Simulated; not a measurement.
**Molecular dynamics of SiH$_{2}$OF$_{2}$ (part 1 of 3)**

System: SiH$_{2}$OF$_{2}$.
Method: RKS revPBE-D4/def2-SVP.

It belongs to a series of runs on one base structure; here: dynamics from the start. Figures and captions count atoms from 1; the log counts them from 0 in places.

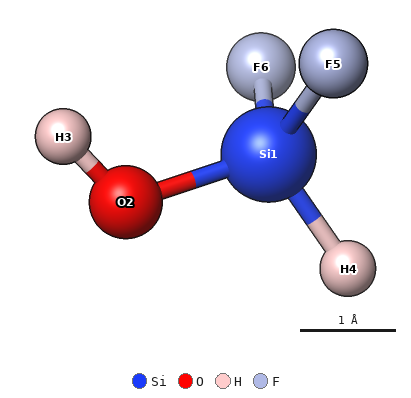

The starting structure (ball-and-stick view, seen at a tilt; atoms are numbered from 1 in the order of the input). Bond lengths as drawn: F–Si 1.63 Å, H–O 0.97 Å, H–Si 1.48 Å and O–Si 1.65 Å.

Input:
```yaml
crystal:
  periodic: [false, false, false]
  atoms:
    - { symbol: Si, position_ang: [0.00652, -0.027459, 0.007702] }
    - { symbol: O, position_ang: [-0.005612, -0.101405, 1.660144] }
    - { symbol: H, position_ang: [-0.875262, -0.139926, 2.09599] }
    - { symbol: H, position_ang: [1.41643, 0.019038, -0.440705] }
    - { symbol: F, position_ang: [-0.8103, 1.27913, -0.528116] }
    - { symbol: F, position_ang: [-0.762275, -1.310778, -0.643114] }
basis:
  gaussian: { orbitals: def2-SVP }
hamiltonian:
  xc: revpbe
  dispersion: d4
md:
  timestep: 1.0
  n_steps: 500
  ensemble: nvt_langevin
  temperature: 100.0
  initial_velocities: maxwell_boltzmann
  seed: 938323
  friction: 0.05
  masses: [{ species: H, mass: 2.014 }]
```

Machine: 1 thread of Arm Neoverse V1, 24 GiB of memory available, shared host.

Run as:
```bash
dft run input.yaml --threads 1 --pin off --max-ram 2048MiB --backend cpu --events-out ev --progress --plain --runs-dir out
```

What the program printed:
```
Engine: dft, aarch64-unknown-linux-gnu
Functional definition: revPBE
  parameter kappa = 1.245
  parameter beta = 0.06672455060314922
  exchange = pbe_x(kappa = kappa, mu = beta*pi^2/3)
  correlation = pbe_c(beta = beta)
751 factors; their error is unknown
mean field evaluation 1: about -15376.0576 eV, gradient 6.4e1 eV
mean field evaluation 2: about -15354.8811 eV, gradient 1.2e2 eV
mean field evaluation 4: about -15382.5926 eV, gradient 8.3e0 eV
mean field evaluation 8: about -15382.7024 eV, gradient 3.3e-2 eV
mean field evaluation 16: about -15382.6497 eV, gradient 5.2e-5 eV
mean field -15382.64973198 eV, -565.3019509157 hartree, gradient 5.2e-5 eV, S^2 0.000000; 0 other end points of the search recorded, 0 dependent functions left out
the calculation of the forces begins
reference -15382.64976378 eV, -565.3019520843 hartree; 21, 21 occupied and 49, 49 virtual orbitals, 751 factors
md step     0: t =     0.00 fs  T =    83.3 K  F+E_penalty+E_count = -15382.94651771 eV  E_kin = 0.064630 eV  (24 SCF iters)
these checks for a lower state are left out or cut short: starts, cluster_reference, orbital_swaps, neighbouring_geometries, increment
751 factors; their error is unknown
mean field -15382.64867641 eV, -565.3019121242 hartree, gradient 2.4e-5 eV, S^2 0.000000; 0 other end points of the search recorded, 0 dependent functions left out
the calculation of the forces begins
reference -15382.64870818 eV, -565.3019132918 hartree; 21, 21 occupied and 49, 49 virtual orbitals, 751 factors
md step     1: t =     1.00 fs  T =    72.4 K  F+E_penalty+E_count = -15382.94561226 eV  E_kin = 0.056153 eV  (27 SCF iters, 3 dispersion substeps)
[... from here on the SCF iterations and repeated set-up lines of each step are left out, up to the last step ...]
md step     2: t =     2.00 fs  T =    60.0 K  F+E_penalty+E_count = -15382.94356667 eV  E_kin = 0.046495 eV  (27 SCF iters, 3 dispersion substeps)
md step     3: t =     3.00 fs  T =    83.3 K  F+E_penalty+E_count = -15382.94069680 eV  E_kin = 0.064585 eV  (27 SCF iters, 3 dispersion substeps)
md step     4: t =     4.00 fs  T =   102.5 K  F+E_penalty+E_count = -15382.93654472 eV  E_kin = 0.079501 eV  (27 SCF iters, 3 dispersion substeps)
md step     5: t =     5.00 fs  T =    84.8 K  F+E_penalty+E_count = -15382.93266406 eV  E_kin = 0.065788 eV  (27 SCF iters, 3 dispersion substeps)
md step     6: t =     6.00 fs  T =    71.5 K  F+E_penalty+E_count = -15382.92966435 eV  E_kin = 0.055485 eV  (27 SCF iters, 3 dispersion substeps)
md step     7: t =     7.00 fs  T =    77.5 K  F+E_penalty+E_count = -15382.92746064 eV  E_kin = 0.060068 eV  (27 SCF iters, 3 dispersion substeps)
md step     8: t =     8.00 fs  T =    80.8 K  F+E_penalty+E_count = -15382.92558019 eV  E_kin = 0.062689 eV  (27 SCF iters, 3 dispersion substeps)
md step     9: t =     9.00 fs  T =    74.2 K  F+E_penalty+E_count = -15382.92281564 eV  E_kin = 0.057538 eV  (27 SCF iters, 3 dispersion substeps)
md step    10: t =    10.00 fs  T =    75.8 K  F+E_penalty+E_count = -15382.91895443 eV  E_kin = 0.058813 eV  (27 SCF iters, 3 dispersion substeps)
md step    11: t =    11.00 fs  T =    90.4 K  F+E_penalty+E_count = -15382.91381670 eV  E_kin = 0.070104 eV  (27 SCF iters, 3 dispersion substeps)
md step    12: t =    12.00 fs  T =   103.8 K  F+E_penalty+E_count = -15382.90701320 eV  E_kin = 0.080483 eV  (27 SCF iters, 3 dispersion substeps)
md step    13: t =    13.00 fs  T =   103.6 K  F+E_penalty+E_count = -15382.89858976 eV  E_kin = 0.080358 eV  (26 SCF iters, 3 dispersion substeps)
md step    14: t =    14.00 fs  T =   108.0 K  F+E_penalty+E_count = -15382.89027667 eV  E_kin = 0.083780 eV  (27 SCF iters, 3 dispersion substeps)
md step    15: t =    15.00 fs  T =    91.1 K  F+E_penalty+E_count = -15382.88349496 eV  E_kin = 0.070663 eV  (27 SCF iters, 3 dispersion substeps)
md step    16: t =    16.00 fs  T =    70.8 K  F+E_penalty+E_count = -15382.87960624 eV  E_kin = 0.054878 eV  (27 SCF iters, 3 dispersion substeps)
md step    17: t =    17.00 fs  T =    85.2 K  F+E_penalty+E_count = -15382.88036850 eV  E_kin = 0.066059 eV  (25 SCF iters, 3 dispersion substeps)
md step    18: t =    18.00 fs  T =   102.8 K  F+E_penalty+E_count = -15382.88518110 eV  E_kin = 0.079694 eV  (27 SCF iters, 3 dispersion substeps)
md step    19: t =    19.00 fs  T =   107.4 K  F+E_penalty+E_count = -15382.89059104 eV  E_kin = 0.083308 eV  (27 SCF iters, 3 dispersion substeps)
md step    20: t =    20.00 fs  T =   111.1 K  F+E_penalty+E_count = -15382.89235767 eV  E_kin = 0.086201 eV  (27 SCF iters, 3 dispersion substeps)
md step    21: t =    21.00 fs  T =   126.0 K  F+E_penalty+E_count = -15382.89023605 eV  E_kin = 0.097690 eV  (27 SCF iters, 3 dispersion substeps)
md step    22: t =    22.00 fs  T =   103.2 K  F+E_penalty+E_count = -15382.88590032 eV  E_kin = 0.080030 eV  (27 SCF iters, 3 dispersion substeps)
md step    23: t =    23.00 fs  T =    89.7 K  F+E_penalty+E_count = -15382.88094529 eV  E_kin = 0.069530 eV  (28 SCF iters, 3 dispersion substeps)
md step    24: t =    24.00 fs  T =    88.0 K  F+E_penalty+E_count = -15382.87451456 eV  E_kin = 0.068235 eV  (27 SCF iters, 3 dispersion substeps)
md step    25: t =    25.00 fs  T =    72.4 K  F+E_penalty+E_count = -15382.86741995 eV  E_kin = 0.056157 eV  (27 SCF iters, 3 dispersion substeps)
md step    26: t =    26.00 fs  T =    61.1 K  F+E_penalty+E_count = -15382.86538467 eV  E_kin = 0.047381 eV  (27 SCF iters, 3 dispersion substeps)
md step    27: t =    27.00 fs  T =    64.6 K  F+E_penalty+E_count = -15382.87426978 eV  E_kin = 0.050134 eV  (27 SCF iters, 3 dispersion substeps)
md step    28: t =    28.00 fs  T =    93.6 K  F+E_penalty+E_count = -15382.88783262 eV  E_kin = 0.072564 eV  (26 SCF iters, 3 dispersion substeps)
md step    29: t =    29.00 fs  T =    96.2 K  F+E_penalty+E_count = -15382.89664908 eV  E_kin = 0.074608 eV  (27 SCF iters, 3 dispersion substeps)
md step    30: t =    30.00 fs  T =    97.3 K  F+E_penalty+E_count = -15382.89787571 eV  E_kin = 0.075463 eV  (27 SCF iters, 3 dispersion substeps)
md step    31: t =    31.00 fs  T =    98.2 K  F+E_penalty+E_count = -15382.89516928 eV  E_kin = 0.076130 eV  (27 SCF iters, 3 dispersion substeps)
md step    32: t =    32.00 fs  T =    89.2 K  F+E_penalty+E_count = -15382.89333572 eV  E_kin = 0.069174 eV  (27 SCF iters, 3 dispersion substeps)
md step    33: t =    33.00 fs  T =    70.4 K  F+E_penalty+E_count = -15382.89168390 eV  E_kin = 0.054606 eV  (27 SCF iters, 3 dispersion substeps)
md step    34: t =    34.00 fs  T =    83.4 K  F+E_penalty+E_count = -15382.88875791 eV  E_kin = 0.064682 eV  (27 SCF iters, 3 dispersion substeps)
md step    35: t =    35.00 fs  T =    69.4 K  F+E_penalty+E_count = -15382.88644020 eV  E_kin = 0.053854 eV  (27 SCF iters, 3 dispersion substeps)
md step    36: t =    36.00 fs  T =    83.8 K  F+E_penalty+E_count = -15382.88831900 eV  E_kin = 0.065023 eV  (25 SCF iters, 3 dispersion substeps)
md step    37: t =    37.00 fs  T =    81.1 K  F+E_penalty+E_count = -15382.89362452 eV  E_kin = 0.062922 eV  (26 SCF iters, 3 dispersion substeps)
md step    38: t =    38.00 fs  T =    95.7 K  F+E_penalty+E_count = -15382.89991161 eV  E_kin = 0.074240 eV  (28 SCF iters, 3 dispersion substeps)
md step    39: t =    39.00 fs  T =   113.4 K  F+E_penalty+E_count = -15382.90484230 eV  E_kin = 0.087964 eV  (28 SCF iters, 3 dispersion substeps)
md step    40: t =    40.00 fs  T =    95.2 K  F+E_penalty+E_count = -15382.90724082 eV  E_kin = 0.073824 eV  (28 SCF iters, 3 dispersion substeps)
md step    41: t =    41.00 fs  T =    72.0 K  F+E_penalty+E_count = -15382.90642844 eV  E_kin = 0.055814 eV  (28 SCF iters, 3 dispersion substeps)
md step    42: t =    42.00 fs  T =    64.6 K  F+E_penalty+E_count = -15382.90298908 eV  E_kin = 0.050113 eV  (28 SCF iters, 3 dispersion substeps)
md step    43: t =    43.00 fs  T =    65.8 K  F+E_penalty+E_count = -15382.89984091 eV  E_kin = 0.051047 eV  (29 SCF iters, 3 dispersion substeps)
md step    44: t =    44.00 fs  T =    52.2 K  F+E_penalty+E_count = -15382.89788508 eV  E_kin = 0.040487 eV  (28 SCF iters, 3 dispersion substeps)
md step    45: t =    45.00 fs  T =    50.7 K  F+E_penalty+E_count = -15382.89618567 eV  E_kin = 0.039320 eV  (28 SCF iters, 3 dispersion substeps)
md step    46: t =    46.00 fs  T =    65.2 K  F+E_penalty+E_count = -15382.89517127 eV  E_kin = 0.050562 eV  (28 SCF iters, 3 dispersion substeps)
md step    47: t =    47.00 fs  T =   103.7 K  F+E_penalty+E_count = -15382.89580394 eV  E_kin = 0.080408 eV  (28 SCF iters, 3 dispersion substeps)
md step    48: t =    48.00 fs  T =   109.8 K  F+E_penalty+E_count = -15382.89662688 eV  E_kin = 0.085180 eV  (28 SCF iters, 3 dispersion substeps)
md step    49: t =    49.00 fs  T =   102.0 K  F+E_penalty+E_count = -15382.89681459 eV  E_kin = 0.079108 eV  (28 SCF iters, 3 dispersion substeps)
md step    50: t =    50.00 fs  T =    89.2 K  F+E_penalty+E_count = -15382.89660598 eV  E_kin = 0.069165 eV  (28 SCF iters, 3 dispersion substeps)
md step    51: t =    51.00 fs  T =    99.8 K  F+E_penalty+E_count = -15382.89554607 eV  E_kin = 0.077436 eV  (28 SCF iters, 3 dispersion substeps)
md step    52: t =    52.00 fs  T =    90.3 K  F+E_penalty+E_count = -15382.89199299 eV  E_kin = 0.070010 eV  (28 SCF iters, 3 dispersion substeps)
md step    53: t =    53.00 fs  T =    60.0 K  F+E_penalty+E_count = -15382.88720715 eV  E_kin = 0.046558 eV  (28 SCF iters, 3 dispersion substeps)
md step    54: t =    54.00 fs  T =    57.2 K  F+E_penalty+E_count = -15382.88424069 eV  E_kin = 0.044391 eV  (25 SCF iters, 3 dispersion substeps)
md step    55: t =    55.00 fs  T =    56.8 K  F+E_penalty+E_count = -15382.88303407 eV  E_kin = 0.044088 eV  (28 SCF iters, 3 dispersion substeps)
md step    56: t =    56.00 fs  T =    59.8 K  F+E_penalty+E_count = -15382.88465146 eV  E_kin = 0.046376 eV  (28 SCF iters, 3 dispersion substeps)
md step    57: t =    57.00 fs  T =    58.5 K  F+E_penalty+E_count = -15382.88902392 eV  E_kin = 0.045333 eV  (28 SCF iters, 3 dispersion substeps)
md step    58: t =    58.00 fs  T =    66.6 K  F+E_penalty+E_count = -15382.89294350 eV  E_kin = 0.051629 eV  (28 SCF iters, 3 dispersion substeps)
md step    59: t =    59.00 fs  T =    83.4 K  F+E_penalty+E_count = -15382.89547762 eV  E_kin = 0.064704 eV  (28 SCF iters, 3 dispersion substeps)
md step    60: t =    60.00 fs  T =    68.1 K  F+E_penalty+E_count = -15382.89720437 eV  E_kin = 0.052849 eV  (28 SCF iters, 3 dispersion substeps)
md step    61: t =    61.00 fs  T =    80.7 K  F+E_penalty+E_count = -15382.89911989 eV  E_kin = 0.062604 eV  (28 SCF iters, 3 dispersion substeps)
md step    62: t =    62.00 fs  T =    76.8 K  F+E_penalty+E_count = -15382.90081048 eV  E_kin = 0.059529 eV  (28 SCF iters, 3 dispersion substeps)
md step    63: t =    63.00 fs  T =    88.8 K  F+E_penalty+E_count = -15382.90269159 eV  E_kin = 0.068868 eV  (29 SCF iters, 3 dispersion substeps)
md step    64: t =    64.00 fs  T =   107.4 K  F+E_penalty+E_count = -15382.90423592 eV  E_kin = 0.083310 eV  (28 SCF iters, 3 dispersion substeps)
md step    65: t =    65.00 fs  T =    84.4 K  F+E_penalty+E_count = -15382.90310882 eV  E_kin = 0.065449 eV  (28 SCF iters, 3 dispersion substeps)
md step    66: t =    66.00 fs  T =    76.7 K  F+E_penalty+E_count = -15382.90143304 eV  E_kin = 0.059491 eV  (27 SCF iters, 3 dispersion substeps)
md step    67: t =    67.00 fs  T =    73.2 K  F+E_penalty+E_count = -15382.90107593 eV  E_kin = 0.056804 eV  (28 SCF iters, 3 dispersion substeps)
md step    68: t =    68.00 fs  T =    85.4 K  F+E_penalty+E_count = -15382.90467549 eV  E_kin = 0.066265 eV  (28 SCF iters, 3 dispersion substeps)
md step    69: t =    69.00 fs  T =    87.2 K  F+E_penalty+E_count = -15382.90991659 eV  E_kin = 0.067658 eV  (28 SCF iters, 3 dispersion substeps)
md step    70: t =    70.00 fs  T =   111.7 K  F+E_penalty+E_count = -15382.91394434 eV  E_kin = 0.086593 eV  (28 SCF iters, 3 dispersion substeps)
md step    71: t =    71.00 fs  T =   118.9 K  F+E_penalty+E_count = -15382.91531579 eV  E_kin = 0.092203 eV  (28 SCF iters, 3 dispersion substeps)
md step    72: t =    72.00 fs  T =   121.5 K  F+E_penalty+E_count = -15382.91492094 eV  E_kin = 0.094229 eV  (25 SCF iters, 3 dispersion substeps)
md step    73: t =    73.00 fs  T =   110.1 K  F+E_penalty+E_count = -15382.91437883 eV  E_kin = 0.085351 eV  (27 SCF iters, 3 dispersion substeps)
md step    74: t =    74.00 fs  T =   125.3 K  F+E_penalty+E_count = -15382.91452643 eV  E_kin = 0.097176 eV  (28 SCF iters, 3 dispersion substeps)
md step    75: t =    75.00 fs  T =   110.8 K  F+E_penalty+E_count = -15382.91378317 eV  E_kin = 0.085959 eV  (28 SCF iters, 3 dispersion substeps)
md step    76: t =    76.00 fs  T =   101.5 K  F+E_penalty+E_count = -15382.91045473 eV  E_kin = 0.078737 eV  (27 SCF iters, 3 dispersion substeps)
md step    77: t =    77.00 fs  T =    85.0 K  F+E_penalty+E_count = -15382.90437148 eV  E_kin = 0.065933 eV  (27 SCF iters, 3 dispersion substeps)
md step    78: t =    78.00 fs  T =    88.2 K  F+E_penalty+E_count = -15382.89633113 eV  E_kin = 0.068383 eV  (27 SCF iters, 3 dispersion substeps)
md step    79: t =    79.00 fs  T =    65.1 K  F+E_penalty+E_count = -15382.88799638 eV  E_kin = 0.050506 eV  (27 SCF iters, 3 dispersion substeps)
md step    80: t =    80.00 fs  T =    73.4 K  F+E_penalty+E_count = -15382.88183759 eV  E_kin = 0.056929 eV  (27 SCF iters, 3 dispersion substeps)
md step    81: t =    81.00 fs  T =    76.0 K  F+E_penalty+E_count = -15382.87732810 eV  E_kin = 0.058952 eV  (27 SCF iters, 3 dispersion substeps)
md step    82: t =    82.00 fs  T =    85.1 K  F+E_penalty+E_count = -15382.87471351 eV  E_kin = 0.066010 eV  (27 SCF iters, 3 dispersion substeps)
md step    83: t =    83.00 fs  T =    90.2 K  F+E_penalty+E_count = -15382.87431931 eV  E_kin = 0.069993 eV  (26 SCF iters, 3 dispersion substeps)
md step    84: t =    84.00 fs  T =    69.8 K  F+E_penalty+E_count = -15382.87476808 eV  E_kin = 0.054157 eV  (27 SCF iters, 3 dispersion substeps)
md step    85: t =    85.00 fs  T =    86.8 K  F+E_penalty+E_count = -15382.87682994 eV  E_kin = 0.067310 eV  (27 SCF iters, 3 dispersion substeps)
md step    86: t =    86.00 fs  T =   107.1 K  F+E_penalty+E_count = -15382.88234844 eV  E_kin = 0.083028 eV  (27 SCF iters, 3 dispersion substeps)
md step    87: t =    87.00 fs  T =   110.7 K  F+E_penalty+E_count = -15382.88833246 eV  E_kin = 0.085891 eV  (27 SCF iters, 3 dispersion substeps)
md step    88: t =    88.00 fs  T =   114.8 K  F+E_penalty+E_count = -15382.89234889 eV  E_kin = 0.089062 eV  (27 SCF iters, 3 dispersion substeps)
md step    89: t =    89.00 fs  T =   111.2 K  F+E_penalty+E_count = -15382.89472400 eV  E_kin = 0.086229 eV  (27 SCF iters, 3 dispersion substeps)
md step    90: t =    90.00 fs  T =   116.3 K  F+E_penalty+E_count = -15382.89499526 eV  E_kin = 0.090176 eV  (27 SCF iters, 3 dispersion substeps)
md step    91: t =    91.00 fs  T =    88.9 K  F+E_penalty+E_count = -15382.89233499 eV  E_kin = 0.068911 eV  (25 SCF iters, 3 dispersion substeps)
md step    92: t =    92.00 fs  T =    74.0 K  F+E_penalty+E_count = -15382.88846656 eV  E_kin = 0.057391 eV  (28 SCF iters, 3 dispersion substeps)
md step    93: t =    93.00 fs  T =    50.9 K  F+E_penalty+E_count = -15382.88702138 eV  E_kin = 0.039474 eV  (27 SCF iters, 3 dispersion substeps)
md step    94: t =    94.00 fs  T =    70.1 K  F+E_penalty+E_count = -15382.88920442 eV  E_kin = 0.054388 eV  (27 SCF iters, 3 dispersion substeps)
md step    95: t =    95.00 fs  T =    88.4 K  F+E_penalty+E_count = -15382.89163283 eV  E_kin = 0.068594 eV  (27 SCF iters, 3 dispersion substeps)
md step    96: t =    96.00 fs  T =   142.7 K  F+E_penalty+E_count = -15382.89222760 eV  E_kin = 0.110668 eV  (27 SCF iters, 3 dispersion substeps)
md step    97: t =    97.00 fs  T =   150.1 K  F+E_penalty+E_count = -15382.88993142 eV  E_kin = 0.116382 eV  (27 SCF iters, 3 dispersion substeps)
md step    98: t =    98.00 fs  T =   163.4 K  F+E_penalty+E_count = -15382.88947430 eV  E_kin = 0.126721 eV  (26 SCF iters, 3 dispersion substeps)
md step    99: t =    99.00 fs  T =   150.6 K  F+E_penalty+E_count = -15382.89366115 eV  E_kin = 0.116809 eV  (27 SCF iters, 3 dispersion substeps)
md step   100: t =   100.00 fs  T =   132.7 K  F+E_penalty+E_count = -15382.89734263 eV  E_kin = 0.102944 eV  (27 SCF iters, 3 dispersion substeps)
md step   101: t =   101.00 fs  T =   138.0 K  F+E_penalty+E_count = -15382.89870925 eV  E_kin = 0.107045 eV  (27 SCF iters, 3 dispersion substeps)
md step   102: t =   102.00 fs  T =   103.5 K  F+E_penalty+E_count = -15382.89919200 eV  E_kin = 0.080247 eV  (27 SCF iters, 3 dispersion substeps)
md step   103: t =   103.00 fs  T =    92.7 K  F+E_penalty+E_count = -15382.89954969 eV  E_kin = 0.071873 eV  (27 SCF iters, 3 dispersion substeps)
md step   104: t =   104.00 fs  T =    94.9 K  F+E_penalty+E_count = -15382.90085276 eV  E_kin = 0.073602 eV  (27 SCF iters, 3 dispersion substeps)
md step   105: t =   105.00 fs  T =    97.7 K  F+E_penalty+E_count = -15382.90482106 eV  E_kin = 0.075777 eV  (27 SCF iters, 3 dispersion substeps)
md step   106: t =   106.00 fs  T =    94.1 K  F+E_penalty+E_count = -15382.90950555 eV  E_kin = 0.072964 eV  (27 SCF iters, 3 dispersion substeps)
md step   107: t =   107.00 fs  T =    81.9 K  F+E_penalty+E_count = -15382.91479025 eV  E_kin = 0.063503 eV  (27 SCF iters, 3 dispersion substeps)
md step   108: t =   108.00 fs  T =    86.1 K  F+E_penalty+E_count = -15382.91919125 eV  E_kin = 0.066742 eV  (27 SCF iters, 3 dispersion substeps)
md step   109: t =   109.00 fs  T =    96.9 K  F+E_penalty+E_count = -15382.92180128 eV  E_kin = 0.075124 eV  (26 SCF iters, 3 dispersion substeps)
md step   110: t =   110.00 fs  T =   120.9 K  F+E_penalty+E_count = -15382.92200654 eV  E_kin = 0.093736 eV  (25 SCF iters, 3 dispersion substeps)
md step   111: t =   111.00 fs  T =   150.6 K  F+E_penalty+E_count = -15382.92006757 eV  E_kin = 0.116828 eV  (27 SCF iters, 3 dispersion substeps)
md step   112: t =   112.00 fs  T =   164.2 K  F+E_penalty+E_count = -15382.91624448 eV  E_kin = 0.127317 eV  (27 SCF iters, 3 dispersion substeps)
md step   113: t =   113.00 fs  T =   137.0 K  F+E_penalty+E_count = -15382.90988948 eV  E_kin = 0.106288 eV  (27 SCF iters, 3 dispersion substeps)
md step   114: t =   114.00 fs  T =   136.2 K  F+E_penalty+E_count = -15382.90400728 eV  E_kin = 0.105608 eV  (27 SCF iters, 3 dispersion substeps)
md step   115: t =   115.00 fs  T =   123.9 K  F+E_penalty+E_count = -15382.89925121 eV  E_kin = 0.096054 eV  (27 SCF iters, 3 dispersion substeps)
md step   116: t =   116.00 fs  T =   131.7 K  F+E_penalty+E_count = -15382.89425088 eV  E_kin = 0.102113 eV  (27 SCF iters, 3 dispersion substeps)
md step   117: t =   117.00 fs  T =   123.3 K  F+E_penalty+E_count = -15382.88803607 eV  E_kin = 0.095639 eV  (27 SCF iters, 3 dispersion substeps)
```

Timing: the revPBE-D4/def2-SVP dynamics run behind this (6 atoms in its input) needed 12 min of wall time on one thread of Arm Neoverse V1. The machine was shared with other jobs. The program was a development build.
